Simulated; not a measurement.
# Quasiparticle gap of AlP (zincblende (110) film, 3 layers), part 2 of 2

Wanted: the gap of AlP (zincblende (110) film, 3 layers) with a many-body correction, and the time that it takes.

LDA, then G0W0 on it, plane waves, PAW. Known limits of the many-body steps: finite bands, screening cutoff and k mesh; no spin-orbit coupling in G0W0; screening cutoff under 40 eV in some runs; crude mesh.

So far. Step 2 (Bands along the symmetry lines): Over mesh and path the gap is 0.324 eV, from k = (0.000, 0.500, 0.000) to k = (0.500, 0.000, 0.000). The least direct gap found is 0.469 eV, at k = (0.500, 0.000, 0.000). The program's warnings for this run: xc potential rough in thin density.

In doubt: masses and optical values from hybrid runs of this build are listed as unsure (in some of the runs), which bears on the screening that GW takes from such a start.

### Step 3. One-shot GW

G0W0 replaces the xc potential by a self-energy built once from the orbitals of the start. Levels are corrected in the window of bands that the input names, at points of the mesh.

This step: G0W0 on LDA, plane waves, PAW; PAW set soft_1.

Input file input.yaml:

```yaml
crystal:
  lattice:
    - [3.8544390642, 0.0, 0.0]
    - [0.0, 5.451, 0.0]
    - [0.0, 0.0, 31.6]
  atoms:
    - { symbol: Al, position: [0.0, 0.0383532066, 0.4507763172] }
    - { symbol: P, position: [0.5, 0.2501740237, 0.433693182] }
    - { symbol: Al, position: [0.5, 0.4581954015, 0.5] }
    - { symbol: P, position: [0.0, 0.7147501378, 0.5] }
    - { symbol: Al, position: [0.0, 0.0383532066, 0.5492236828] }
    - { symbol: P, position: [0.5, 0.2501740237, 0.566306818] }
  periodic: [true, true, false]
kpoints:
  mp_grid: { grid: [4, 2, 1] }
hamiltonian:
  xc: lda
  pseudopotentials: { kind: paw, paw: { folder: soft_1 }, xc_functional: pbe }
scf:
  occupations: { method: fixed }
  convergence: { dr2_threshold: 1.0e-10 }
gw:
  n_empty_bands: 533
  ecut_chi: 50.0
  qp_bands: [v2, c2]
  qp_kpoints: band_edges
  screening: { model: contour_deformation }
```

On the command line:

```sh
> dft run input.yaml --threads 8 --pin off --max-ram 17510MiB --backend cpu --events-out ev --progress --plain --runs-dir out
```

Numbers of over 12 decimals in the logs are rounded to 6 here.

What it wrote:

```text
[...]
Crystal: 6 atoms, lattice volume = 663.933 Å³
Basis set: ecut = 420 eV, 12991 PW (Γ)
Bands: 18, of which v1, the nominal top of the filled ones, is band 12 counted from 1 (11 counted from 0)
Symmetry: 4 space group operations
[...]
k-points: 6 of 8
[...]
SCF iter   1: F=—  HF=-3719.133166 eV  |F-HF|=—  |Δ(HF+E_count)|=         —  Δρ=2.15e-2  dr2=5.92e0  ethr=3.10e-3  ⟨swp⟩=7.2  Hψ=741  notcnv=0  defer=22
[...]
SCF iter  11: F=-3717.024850 eV  HF=-3717.024850 eV  |F-HF|=3.00e-11  |Δ(HF+E_count)|=  1.74e-10  Δρ=9.09e-8  dr2=9.37e-11  ethr=1.00e-12  ⟨swp⟩=17.5  Hψ=940  notcnv=0
SCF 1 converged in 11 iterations: F = -3717.024850 eV  dr2 = 9.37e-11
[...]
NSCF: frozen V_eff on 6 k-points
G₀W₀ screening: q 1/6
[... further progress lines ...]
SCF converged after 11 iterations
Free energy (F): -3717.024850 eV
[...]
Internal energy: -3717.024850 eV  (E = F + TS)
E sigma→0 (E₀):  -3717.024850 eV
Fermi energy:    -5.712112 eV
[...]
--- Band table (eV; the first three rows and the last of 6) ---
  k-point 0: bands = [... 8 lower, -6.5382, -6.3592, -6.2837, -5.8963, -4.0672, -3.6507, -2.2162, -2.1701, ... 2 higher]
  k-point 1: bands = [... 8 lower, -6.7160, -6.7103, -6.4971, -5.7121, -3.9227, -2.9438, -2.6185, -1.9233, ... 2 higher]
  k-point 2: bands = [... 8 lower, -7.5877, -7.3523, -6.4612, -6.0897, -4.0588, -2.6839, -2.3087, -1.9147, ... 2 higher]
  k-point 5: bands = [... 8 lower, -7.8355, -7.4255, -6.1298, -5.8724, -4.2841, -2.6330, -2.3583, -1.7582, ... 2 higher]
--- G₀W₀: contour deformation, 7 samples at zero and on the imaginary axis and 1 off it, 8 q-points, 533 empty bands' worth ---
  eigenvalues of the whole cell's RPA ε∞ on this k-mesh (on a slab, of 1 + 4πα/V) = 1.1799, 2.4468, 3.8397; static W/v taken at q = 0 is 0.516881
  gw.qp_kpoints: band_edges: 6 of 6 stored k-points solved, in 1 pass; an edge of the gap read off the rows below is read off those points alone
  `?` marks the rows in doubt; gw_qp.tsv's column doubts and the gw_qp event give each row's grounds
    ik  band        ε_KS         Σx   Σc(E_QP)       V_xc       Z   E_QP_lin       E_QP  E_QP is
     0    11     -6.2837   -14.9851     1.7164   -12.9477  0.6998    -6.6082    -6.6046  root
     0    12     -5.8963   -16.0073     1.7124   -14.0179  0.7192    -6.1759    -6.1733  root
     0    13     -4.0672    -6.2710    -3.4019   -10.3161  0.7352    -3.4072    -3.4241  root
     0    14     -3.6507    -5.8996    -3.3761    -9.8967  0.7348    -3.0129    -3.0297  root
     1    11     -6.4971   -16.0369     1.9162   -13.7752  0.7095    -6.8480    -6.8426  root ?
     1    12     -5.7121   -15.0698     1.6518   -13.0981  0.7099    -6.0358    -6.0320  root
     1    13     -3.9227    -5.8811    -3.5959   -10.1543  0.7318    -3.2265    -3.2454  root
     1    14     -2.9438    -6.8491    -3.7710   -11.4157  0.7237    -2.1201    -2.1482  root
     2    11     -6.4612   -14.9572     1.8926   -12.6872  0.6947    -6.8445    -6.8387  root
     2    12     -6.0897   -14.2318     1.7374   -12.1218  0.7034    -6.4702    -6.4624  root
     2    13     -4.0588    -6.6292    -3.3083   -10.5289  0.7198    -3.4525    -3.4674  root
     2    14     -2.6839    -6.3544    -3.5794   -10.5866  0.7256    -2.0150    -2.0311  root
     3    11     -6.5662   -14.9037     1.8849   -12.6757  0.6891    -6.9143    -6.9093  root
     3    12     -5.9453   -14.7006     1.7688   -12.5602  0.7041    -6.3246    -6.3169  root
     3    13     -3.7294    -6.1274    -3.6024   -10.3735  0.7202    -3.0675    -3.0857  root
     3    14     -2.3949    -5.0924    -3.7928    -9.4975  0.7180    -1.7662    -1.7827  root
     4    11     -6.8677   -14.5019     2.1439   -11.9255  0.6698    -7.3125    -7.3002  root
     4    12     -5.8545   -14.7240     1.7605   -12.5902  0.6997    -6.2338    -6.2278  root
     4    13     -5.4032    -5.9571    -3.1099    -9.6191  0.7346    -4.8409    -4.8512  root
     4    14     -3.3604    -5.7336    -3.6424   -10.0769  0.7273    -2.6394    -2.6595  root
     5    11     -6.1298   -14.9303     1.7578   -12.8089  0.7041    -6.4984    -6.4934  root
     5    12     -5.8724   -14.7077     1.7289   -12.6257  0.7006    -6.2300    -6.2254  root
     5    13     -4.2841    -5.9357    -3.4095    -9.9528  0.7276    -3.6606    -3.6765  root
     5    14     -2.6330    -6.4345    -3.7840   -10.9518  0.7244    -1.8774    -1.8998  root
```

Elapsed: 2.2 min, on 8 threads of Arm Neoverse V1, shared host; peak memory 11 GiB.

This step gave:

```
bands summed                                    : 545
plane waves in the screening matrix             : 543
q-points in the mesh                            : 8
G0W0 gap over the corrected points              : 1.181 eV
k of the valence top                            : 0, -0.5, 0
k of the conduction bottom                      : -0.5, 0, 0
starting gap on the mesh                        : 0.3089 eV
Z at the valence top                            : 0.7099
Z at the conduction bottom                      : 0.7346
least direct G0W0 gap over the corrected points : 1.377 eV
```

Over all 6 irreducible mesh points the G0W0 gap is 1.181 eV, from k = (0.000, -0.500, 0.000) to k = (-0.500, 0.000, 0.000). The LDA gap of this run on the mesh is 0.309 eV. The two states that bound the G0W0 gap lie that far apart at the start, so the correction of the gap is 1.181 − 0.309 = +0.872 eV. The start of this run differs from the step before in mesh (6×4×1 and 4×2×1). The program marks 1 of the 24 corrected levels as in doubt (Σc rises), neither edge state among them.

Labels follow the order of the start: v1 is the top filled band, c1 the lowest empty one; levels that stay degenerate share a row, the window can cut a multiplet, doubted levels are not marked in this list, bands outside the window were not corrected, and the list may be a part of the corrected levels. Levels before and after the correction, in eV, zero at the valence-band top of each column:

```csv
,conduction bottom,valence top
Kohn-Sham,0.31,0.00
G0W0,1.18,0.00
```

```csv
,level,occupation,energy (eV)
Kohn-Sham,(0 -0.5 0) v2,2,-0.785
Kohn-Sham,(0 -0.5 0) v1,2,0.000
Kohn-Sham,(0 -0.5 0) c1,0,1.789
Kohn-Sham,(0 -0.5 0) c2,0,2.768
Kohn-Sham,(-0.5 0 0) v2,2,-1.156
Kohn-Sham,(-0.5 0 0) v1,2,-0.142
Kohn-Sham,(-0.5 0 0) c1,0,0.309
Kohn-Sham,(-0.5 0 0) c2,0,2.352
G0W0,(0 -0.5 0) v2,2,-0.811
G0W0,(0 -0.5 0) v1,2,0.000
G0W0,(0 -0.5 0) c1,0,2.787
G0W0,(0 -0.5 0) c2,0,3.884
G0W0,(-0.5 0 0) v2,2,-1.268
G0W0,(-0.5 0 0) v1,2,-0.196
G0W0,(-0.5 0 0) c1,0,1.181
G0W0,(-0.5 0 0) c2,0,3.372
```

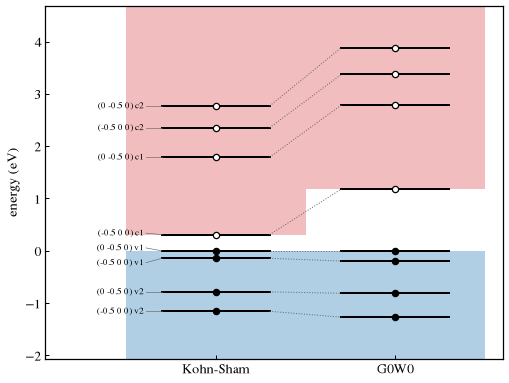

Levels before and after the correction. Shaded: valence and conduction bands. Filled marks are occupied levels, open marks empty ones.

The parts of the quasiparticle energy for the two states that bound the G0W0 gap, in eV on the run's own scale (QP = start + Σx + Σc − Vxc, with Σc at the quasiparticle energy):

```csv
edge,k,band,start,Σx,Σc,Vxc,Z,QP
valence top,"(0.000, -0.500, 0.000)",12,−5.712,−15.070,1.652,−13.098,0.710,−6.032
conduction bottom,"(-0.500, 0.000, 0.000)",13,−5.403,−5.957,−3.110,−9.619,0.735,−4.851
```

### Step 4. Side by side

Each gap is the least one over the points named; times are wall times on shared hosts, not benchmarks. A G0W0 time includes the run's own self-consistent start. Rows marked * are further runs, not shown as steps, whose inputs differ from the G0W0 step on the same start in the columns given; solver thresholds can differ too. Symmetry makes (0.000, 0.500, 0.000) and (0.000, -0.500, 0.000) one point. Symmetry makes (0.500, 0.000, 0.000) and (-0.500, 0.000, 0.000) one point.

```csv
level,mesh,"files, cutoff","bands summed, screening",points,gap (eV),valence top,conduction bottom,least direct gap (eV),time
LDA,6×4×1,"soft_1 PAW, 420 eV",-,mesh and path,0.324,"(0.000, 0.500, 0.000)","(0.500, 0.000, 0.000)",0.469,6.2 s
G0W0@LDA*,4×2×1,"soft_1 PAW, 420 eV","235, 28 eV",all 6 irreducible mesh points,1.085,"(0.000, -0.500, 0.000)","(-0.500, 0.000, 0.000)",1.301,31 s
G0W0@LDA,4×2×1,"soft_1 PAW, 420 eV","545, 50 eV",all 6 irreducible mesh points,1.181,"(0.000, -0.500, 0.000)","(-0.500, 0.000, 0.000)",1.377,2.2 min
```

### Step 5. Results

```
LDA gap over mesh and path                      : 0.324 eV, from k = (0.000, 0.500, 0.000) to k = (0.500, 0.000, 0.000)
G0W0@LDA gap over all 6 irreducible mesh points : 1.181 eV, from k = (0.000, -0.500, 0.000) to k = (-0.500, 0.000, 0.000)
GW settings                                     : 4×2×1 mesh, 533 empty bands, screening to 50 eV, PAW set soft_1 files
known limits                                    : finite bands, screening cutoff and k mesh; no spin-orbit coupling in G0W0; screening cutoff under 40 eV in some runs; crude mesh
```

What this shows: Over all 6 irreducible mesh points the G0W0 gap is 1.181 eV, from k = (0.000, -0.500, 0.000) to k = (-0.500, 0.000, 0.000). The LDA gap of this run on the mesh is 0.309 eV. The two states that bound the G0W0 gap lie that far apart at the start, so the correction of the gap is 1.181 − 0.309 = +0.872 eV. The valence state moves by −6.032 − (−5.712) = −0.320 eV and the conduction state by −4.851 − (−5.403) = +0.552 eV, on the run's own scale; with 235 bands the edge states move by −0.067 and +0.708 eV, so the split between the edges depends on the bands and cutoff. Both edges that LDA shows over mesh and path lie at k points where levels were corrected. Levels at other points were not corrected, so a lower G0W0 gap elsewhere in the zone is not ruled out. From 235 bands and 28 eV to 545 bands and 50 eV the gap moves by 1.181 − 1.085 = +0.096 eV; bands and screening cutoff rise together, so their parts are not told apart. Two runs can't test a law of convergence, so the limit is not known. G0W0 on other starts in this series, not shown as steps and not all at these settings: 1.592 eV on HSE06 (4×2×1, soft_1 PAW, 259 bands, 30 eV). For the G0W0 step: the program marks 1 of the 24 corrected levels as in doubt (Σc rises), neither edge state among them. The G0W0 runs are scalar-relativistic. No pair of G0W0 runs that differ in the mesh alone is shown (4×2×1 is a supercell whose nearest images lie 11 Å apart), so the error from the mesh is not known here. G0W0 is shown with one set of atomic data (soft_1 PAW), so the error from the files is not known here. A screening cutoff under 40 eV is crude: G0W0@LDA with 235 bands at 28 eV. The 4×2×1 mesh is crude for this cell: the images of its supercell lie only 11 Å apart.

[Paths, hosts, dates, memory and timing lines, banners, echoed tables and standing remarks are left out of the program output.]

[Logs are printed without paths, hosts, clocks, repeated set-up lines and the standing remarks that a program may print on its own settings, such as how far it seeks lower states.]

[Runs of the session that timed out or met a known fault of the program may be left out.]

[Cells called generated may have been cut or substituted from an entry of the Crystallography Open Database or the Materials Project.]

[Hosts, paths, dates, database ids (printed as entryN), source tags and the programs' standing remarks are cut or masked in the printed files.]
